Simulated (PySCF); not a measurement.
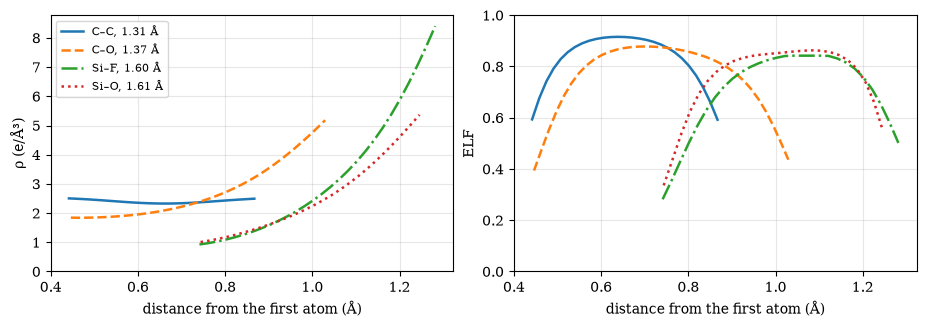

Figure 1: C7H11FOSi. Electron density and electron localisation function along straight lines between neighbouring atoms. The curves leave out the atomic cores.

Geometry: GFN2-xTB.

Theory: PBE0/pcSseg-1, SCF density, gas phase, non-relativistic (PySCF 2.14.0).

Input file:

```
{"job": {"kind": "nmr", "xc": "PBE0", "basis": "pcSseg-1"}, "charge": 0, "multiplicity": 1}
C     -1.505480     0.006356    -1.041369
C     -1.156313    -0.509691     0.128067
C     -1.456053    -1.923800     0.522400
C     -0.416581     0.266184     1.156826
C      0.290946     1.511143     0.823844
C      0.243235     2.751066     0.408786
C      1.116750     0.340116     1.140909
O      1.893988    -0.292894     0.203613
Si     1.800770    -0.595750    -1.372268
F      3.329048    -0.973889    -1.668590
H     -1.288439     1.028335    -1.298074
H     -2.033503    -0.574434    -1.777615
H     -0.528992    -2.448795     0.751054
H     -1.971839    -2.449803    -0.276029
H     -2.079183    -1.944942     1.416389
H     -0.842261     0.178433     2.152538
H      1.142418     3.316501     0.223313
H     -0.694146     3.261341     0.251669
H      1.611275     0.302854     2.108799
H      1.044744    -1.799925    -1.671643
H      1.490694     0.568538    -2.183092
```

Launched as:

```sh
OMP_NUM_THREADS=1 python probes_run.py task.json out
```

What can be read from the curves?

Answer. C–C (1.31 Å): ρ at the midpoint is about 2.3 e/Å³; the ELF peaks at about 0.90 between the atoms; a multiple bond.
C–O (1.37 Å): ρ at the midpoint is about 2.2 e/Å³, with its minimum of 1.8 e/Å³ about 0.5 Å from C; the ELF peaks at about 0.90 between the atoms: a shared but strongly polarised pair.
Si–F (1.60 Å): the density is about 1.1 e/Å³ at the midpoint; the ELF peaks at about 0.85 in the valence shell of F, 0.6 Å from its nucleus, and is about 0.50 at the midpoint.
Si–O (1.61 Å): ρ at the midpoint is about 1.2 e/Å³; the ELF peaks at about 0.85 between the atoms; a polar covalent bond.

Cost: the PBE0/pcSseg-1 NMR shielding run behind this (21 atoms in its input) took 1.9 min of wall time on one thread of Arm Neoverse N1, with a peak memory of 1.1 GiB. The host was shared with other jobs.
